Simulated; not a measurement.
GeSiH₃ClO: geometry relaxation

System: GeSiH₃ClO.
Method: MP2/6-31G*, RHF.

The geometry comes from this level: PBE0-D4/def2-TZVP. Figures and captions count atoms from 1; the log counts them from 0 in places.

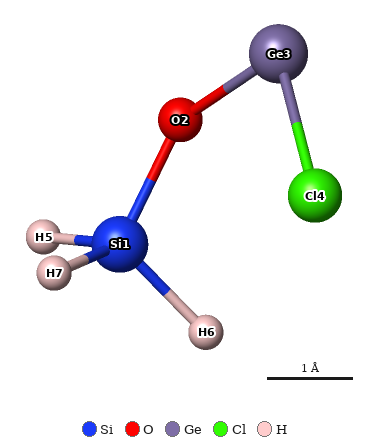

*The structure as given in the input (ball-and-stick view, seen at a tilt; atoms are numbered from 1 in the order of the input). Sticks mark near contacts.*

Bond lengths as drawn: Cl–Ge 2.21 Å, Ge–O 1.77 Å, H–Si 1.48 Å and O–Si 1.66 Å.

Input file
```yaml
crystal:
  periodic: [false, false, false]
  atoms:
    - {symbol: Si, position_ang: [0.184400, 0.664200, -0.614200]}
    - {symbol: O, position_ang: [0.434500, -0.959500, -0.413800]}
    - {symbol: Ge, position_ang: [0.076600, -2.215900, 0.776900]}
    - {symbol: Cl, position_ang: [-0.991800, -0.995100, 2.277600]}
    - {symbol: H, position_ang: [0.795900, 1.045400, -1.911300]}
    - {symbol: H, position_ang: [-1.268900, 0.965100, -0.643300]}
    - {symbol: H, position_ang: [0.830700, 1.427800, 0.482400]}
basis:
  gaussian:
    orbitals: "6-31G*"
correlation:
  method: mp2
relax:
  f_tol: 0.002
output: {orbitals: {seedname: orbitals}}
```

Run on 1 thread of Arm Neoverse V2, 112 GiB of memory available, shared host.

Command:
```bash
dft run molecule.yaml --threads 1 --pin off --max-ram 3480MiB --events-out events.jsonl --progress --plain --runs-dir runs
```

The program's output
```
The last accepted step is kept in runs//last_step.txt (removed where the run ends without a failure and the disk answers)
Functional definition: HF
  name "HF"
  exchange = exact_x
  correlation = 0
these checks for a lower state are left out or cut short: cluster_reference
955 factors; integrals over basis functions are off by at most 7.5e-4 eV
mean field evaluation 1: about -78915.0840 eV, gradient 3.7e1 eV
mean field evaluation 2: about -78915.1397 eV, gradient 3.7e1 eV
mean field evaluation 4: about -78918.2241 eV, gradient 3.1e0 eV
mean field evaluation 8: about -78918.2694 eV, gradient 5.3e-4 eV
mean field -78918.26938248 eV, -2900.1929070821 hartree, gradient 7.3e-7 eV, S^2 0.000000; 0 other end points of the search recorded, 0 dependent functions left out
20 core orbitals not correlated: weight in the atoms' cores, before any rotation towards them, 1.000 or more for the frozen orbitals, at most 0.000 for the correlated occupied ones
reference -78918.26938248 eV, -2900.1929070821 hartree; 17, 17 occupied and 57, 57 virtual orbitals, 955 factors
second order -17.19215169 eV of doubles, -0.00000000 eV of singles
the calculation of the forces begins
relax step   1: F+E_penalty+E_count = -78935.46153418 eV  Δ(F+E_penalty+E_count) = +0.000e0 eV  max|allowed force component| = 9.662e-1 eV/Å  Δτ_max = 0.0000 Å  (52 SCF iters, accepted)
these checks for a lower state are left out or cut short: starts, cluster_reference, orbital_swaps, neighbouring_geometries, increment
955 factors; integrals over basis functions are off by at most 7.4e-4 eV
mean field evaluation 16: about -78918.1868 eV, gradient 1.1e0 eV
mean field -78918.26483625 eV, -2900.1927400110 hartree, gradient 1.1e-6 eV, S^2 0.000000; 0 other end points of the search recorded, 0 dependent functions left out
[... from here on the field's lines of each further geometry are left out, up to the last ...]
relax step   2: F+E_penalty+E_count = -78935.47635688 eV  Δ(F+E_penalty+E_count) = -1.482e-2 eV  max|allowed force component| = 5.925e-1 eV/Å  Δτ_max = 0.0482 Å  (50 SCF iters, accepted)
relax step   3: F+E_penalty+E_count = -78935.48192388 eV  Δ(F+E_penalty+E_count) = -5.567e-3 eV  max|allowed force component| = 1.228e-1 eV/Å  Δτ_max = 0.0111 Å  (40 SCF iters, accepted)
relax step   4: F+E_penalty+E_count = -78935.48232935 eV  Δ(F+E_penalty+E_count) = -4.055e-4 eV  max|allowed force component| = 3.409e-2 eV/Å  Δτ_max = 0.0058 Å  (34 SCF iters, accepted)
relax step   5: F+E_penalty+E_count = -78935.48249586 eV  Δ(F+E_penalty+E_count) = -1.665e-4 eV  max|allowed force component| = 2.037e-2 eV/Å  Δτ_max = 0.0083 Å  (35 SCF iters, accepted)
relax step   6: F+E_penalty+E_count = -78935.48257221 eV  Δ(F+E_penalty+E_count) = -7.635e-5 eV  max|allowed force component| = 6.386e-2 eV/Å  Δτ_max = 0.0209 Å  (36 SCF iters, accepted)
relax step   7: F+E_penalty+E_count = -78935.48268960 eV  Δ(F+E_penalty+E_count) = -1.174e-4 eV  max|allowed force component| = 3.261e-3 eV/Å  Δτ_max = 0.0027 Å  (36 SCF iters, accepted)
relax step   8: F+E_penalty+E_count = -78935.48268942 eV  Δ(F+E_penalty+E_count) = +1.869e-7 eV  max|allowed force component| = 2.651e-3 eV/Å  Δτ_max = 0.0011 Å  (34 SCF iters, rejected (line search))
20 core orbitals not correlated: weight in the atoms' cores, before any rotation towards them, 1.000 or more for the frozen orbitals, at most 0.000 for the correlated occupied ones
reference -78918.24453547 eV, -2900.1919939711 hartree; 17, 17 occupied and 57, 57 virtual orbitals, 955 factors
second order -17.23815586 eV of doubles, -0.00000000 eV of singles
the calculation of the forces begins
relax step   9: F+E_penalty+E_count = -78935.48269133 eV  Δ(F+E_penalty+E_count) = -1.725e-6 eV  max|allowed force component| = 5.772e-4 eV/Å  Δτ_max = 0.0005 Å  (33 SCF iters, accepted)
these checks for a lower state are left out or cut short: cluster_reference
955 factors; integrals over basis functions are off by at most 7.5e-4 eV
mean field evaluation 96: about -78918.2445 eV, gradient 1.7e-6 eV
```

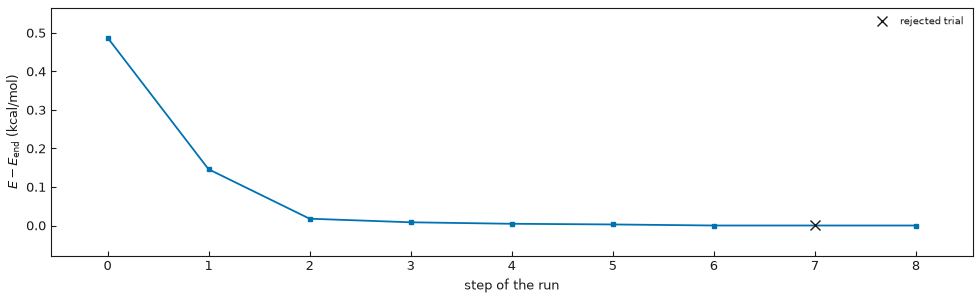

*Progress of the relaxation, step by step (the first geometry is step 0 here and step 1 in the log).*

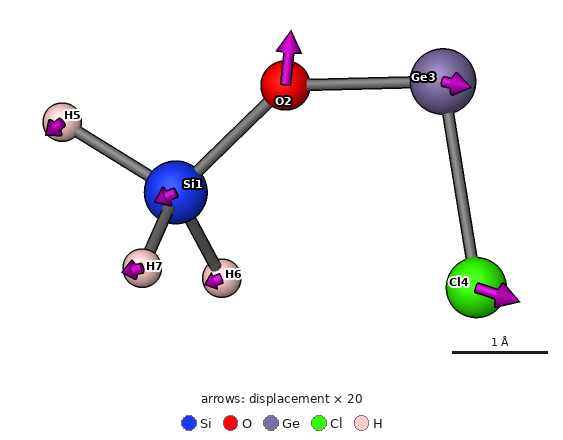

*The starting structure with the displacements as pink arrows, magnified 20 times (ball-and-stick view, seen at a tilt). The two geometries are laid on each other by the best rigid fit.*

The largest move after the best rigid fit is that of O2, 0.030 Å. By element the largest moves are O 0.030 Å, Cl 0.025 Å, Ge 0.017 Å, Si 0.013 Å, H 0.013 Å. Among the contacts that change: Si1–O2 1.655 → 1.690 Å, O2–Ge3 1.768 → 1.780 Å, Ge3–Cl4 2.210 → 2.216 Å. The energy falls by 0.49 kcal/mol in 8 geometry steps. Largest force component: 0.97 eV/Å at the start, 0.00058 eV/Å at the end. The line search rejected the trial step at point 7 (counted from 0) and went back. (Atoms are counted from 1 in the order of the input.)

```
mean field -78918.24453547 eV, -2900.1919939711 hartree, gradient 2.3e-6 eV, S^2 0.000000; 1 other end points of the search recorded, 0 dependent functions left out
20 core orbitals not correlated: weight in the atoms' cores, before any rotation towards them, 1.000 or more for the frozen orbitals, at most 0.000 for the correlated occupied ones
reference -78918.24453547 eV, -2900.1919939711 hartree; 17, 17 occupied and 57, 57 virtual orbitals, 955 factors
second order -17.23815586 eV of doubles, -0.00000000 eV of singles
the calculation of the forces begins
Total energy: -78935.48269133 eV, -2900.8254845145 hartree
Atom 0 at     0.184859     0.676538    -0.619391 Å, force    -0.000027    -0.000180     0.000152 eV/Å
Atom 1 at     0.448297    -0.981858    -0.427459 Å, force     0.000001     0.000577    -0.000195 eV/Å
Atom 2 at     0.071989    -2.224935     0.790120 Å, force    -0.000220    -0.000324     0.000474 eV/Å
Atom 3 at    -1.002480    -1.007084     2.297270 Å, force     0.000201    -0.000260    -0.000251 eV/Å
Atom 4 at     0.793458     1.057176    -1.915048 Å, force     0.000022    -0.000143    -0.000021 eV/Å
Atom 5 at    -1.266706     0.974481    -0.646531 Å, force    -0.000098     0.000121    -0.000146 eV/Å
Atom 6 at     0.831983     1.437682     0.475339 Å, force     0.000120     0.000210    -0.000014 eV/Å
Dipole moment:     0.137605    -0.124179    -0.206114 e Å
Checks for a lower state left out: cluster_reference
```

Trajectory as extended XYZ (Å, eV, eV/Å), 9 frames, from step=1 to step=9
```
7
Properties=species:S:1:pos:R:3:forces:R:3 step=1 energy=-78935.46153
Si    0.1844    0.6642   -0.6142   -0.1538   0.9662  -0.1116
O     0.4345   -0.9595   -0.4138    0.2562  -0.7610  -0.1659
Ge    0.0766   -2.2159    0.7769   -0.0599  -0.2357   0.2097
Cl   -0.9918   -0.9951    2.2776   -0.0438  -0.0087   0.0853
H     0.7959    1.0454   -1.9113   -0.0189   0.0032   0.0335
H    -1.2689    0.9651   -0.6433    0.0355   0.0236  -0.0119
H     0.8307    1.4278    0.4824   -0.0153   0.0125  -0.0391
7
Properties=species:S:1:pos:R:3:forces:R:3 step=2 energy=-78935.47636
Si    0.1877    0.6704   -0.6228   -0.1034   0.5925  -0.0507
O     0.4376   -0.9672   -0.4161    0.1143  -0.4190  -0.0413
Ge    0.0720   -2.2204    0.7872   -0.0239  -0.1319   0.0994
Cl   -1.0028   -1.0277    2.3114    0.0005   0.0124  -0.0065
H     0.7974    1.0543   -1.9181    0.0040  -0.0300   0.0044
H    -1.2625    0.9804   -0.6551    0.0079  -0.0112  -0.0006
H     0.8321    1.4422    0.4677    0.0006  -0.0127  -0.0047
7
Properties=species:S:1:pos:R:3:forces:R:3 step=3 energy=-78935.48192
Si    0.1860    0.6802   -0.6236   -0.0249   0.1228  -0.0036
O     0.4383   -0.9726   -0.4148    0.0205  -0.1222   0.0120
Ge    0.0719   -2.2307    0.7916   -0.0008   0.0269  -0.0094
Cl   -1.0036   -1.0362    2.3159    0.0045   0.0038  -0.0104
H     0.7989    1.0515   -1.9202    0.0027  -0.0133   0.0002
H    -1.2637    0.9887   -0.6593    0.0012  -0.0085   0.0070
H     0.8335    1.4511    0.4646   -0.0032  -0.0095   0.0042
7
Properties=species:S:1:pos:R:3:forces:R:3 step=4 energy=-78935.48233
Si    0.1854    0.6818   -0.6231   -0.0095   0.0171   0.0108
O     0.4398   -0.9745   -0.4166    0.0102  -0.0341  -0.0049
Ge    0.0722   -2.2301    0.7908    0.0001   0.0169  -0.0070
Cl   -1.0027   -1.0318    2.3123   -0.0006   0.0064  -0.0019
H     0.7992    1.0499   -1.9201   -0.0015  -0.0002   0.0028
H    -1.2648    0.9872   -0.6564    0.0015  -0.0029   0.0007
H     0.8324    1.4497    0.4673   -0.0002  -0.0033  -0.0004
7
Properties=species:S:1:pos:R:3:forces:R:3 step=5 energy=-78935.48250
Si    0.1848    0.6812   -0.6217    0.0001  -0.0204   0.0081
O     0.4419   -0.9768   -0.4194    0.0072   0.0126  -0.0184
Ge    0.0723   -2.2286    0.7899   -0.0033  -0.0026   0.0074
Cl   -1.0021   -1.0248    2.3078   -0.0020   0.0058   0.0009
H     0.7980    1.0505   -1.9184   -0.0018   0.0054   0.0010
H    -1.2658    0.9839   -0.6539    0.0007  -0.0002   0.0011
H     0.8322    1.4466    0.4700   -0.0009  -0.0006   0.0000
7
Properties=species:S:1:pos:R:3:forces:R:3 step=6 energy=-78935.48257
Si    0.1851    0.6766   -0.6198   -0.0069   0.0058   0.0074
O     0.4480   -0.9816   -0.4277   -0.0023  -0.0411   0.0239
Ge    0.0730   -2.2269    0.7903   -0.0142   0.0639  -0.0011
Cl   -1.0037   -1.0063    2.2982    0.0205  -0.0270  -0.0267
H     0.7934    1.0581   -1.9154    0.0007  -0.0024  -0.0005
H    -1.2666    0.9746   -0.6464    0.0014   0.0007  -0.0017
H     0.8322    1.4375    0.4751    0.0008   0.0001  -0.0013
7
Properties=species:S:1:pos:R:3:forces:R:3 step=7 energy=-78935.48269
Si    0.1849    0.6766   -0.6195    0.0004  -0.0022   0.0010
O     0.4484   -0.9818   -0.4277   -0.0001   0.0015  -0.0008
Ge    0.0720   -2.2245    0.7901   -0.0005  -0.0033   0.0022
Cl   -1.0026   -1.0068    2.2974    0.0007   0.0000  -0.0014
H     0.7935    1.0573   -1.9151   -0.0001   0.0006  -0.0004
H    -1.2667    0.9741   -0.6463   -0.0012   0.0013  -0.0008
H     0.8320    1.4372    0.4755    0.0007   0.0020   0.0002
7
Properties=species:S:1:pos:R:3:forces:R:3 step=8 energy=-78935.48269 accepted=F
Si    0.1847    0.6766   -0.6191    0.0007   0.0012  -0.0027
O     0.4480   -0.9818   -0.4270    0.0011   0.0007  -0.0021
Ge    0.0721   -2.2254    0.7901   -0.0005   0.0005   0.0007
Cl   -1.0022   -1.0073    2.2970   -0.0009  -0.0005   0.0020
H     0.7934    1.0568   -1.9149    0.0005  -0.0004  -0.0003
H    -1.2667    0.9749   -0.6469   -0.0003  -0.0007   0.0013
H     0.8321    1.4382    0.4751   -0.0005  -0.0009   0.0010
7
Properties=species:S:1:pos:R:3:forces:R:3 step=9 energy=-78935.48269
Si    0.1849    0.6765   -0.6194    0.0000  -0.0002   0.0002
O     0.4483   -0.9819   -0.4275    0.0000   0.0006  -0.0002
Ge    0.0720   -2.2249    0.7901   -0.0002  -0.0003   0.0005
Cl   -1.0025   -1.0071    2.2973    0.0002  -0.0003  -0.0003
H     0.7935    1.0572   -1.9150    0.0000  -0.0001   0.0000
H    -1.2667    0.9745   -0.6465   -0.0001   0.0001  -0.0001
H     0.8320    1.4377    0.4753    0.0001   0.0002   0.0000
```

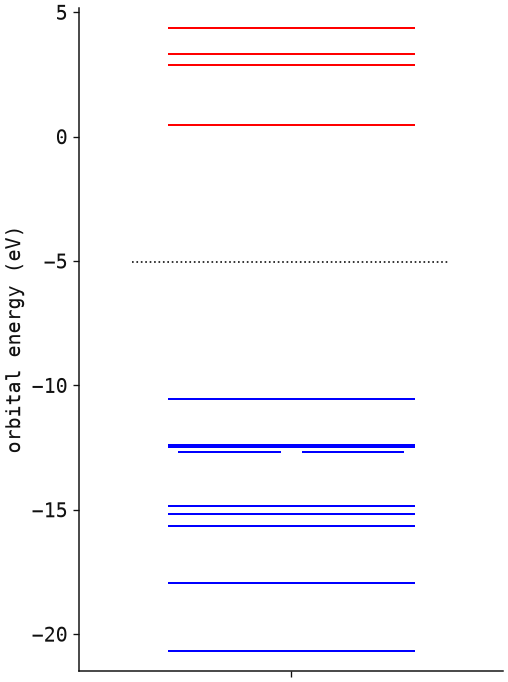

*Orbital energies near the frontier (SCF reference); the dotted line parts filled from empty levels, and levels within 0.02 eV of each other stand side by side.*

Highest filled −10.54 eV, lowest empty 0.46 eV, 11.00 eV apart.

Key numbers

| quantity | value |
| --- | --- |
| outcome | converged |
| total energy | −2900.825485 hartree |
| SCF energy | −2900.191994 hartree |
| MP2 energy | −2900.825485 hartree |
| correlation energy | −0.633491 hartree |
| basis functions | 94 |
| largest force | 0.001 eV/Å |
| SCF solution under orbital rotations | stable |
| HOMO of the SCF reference | −10.54 eV |
| LUMO of the SCF reference | 0.46 eV |
| wall time | 57 s |
| peak memory | 0.21 GiB |
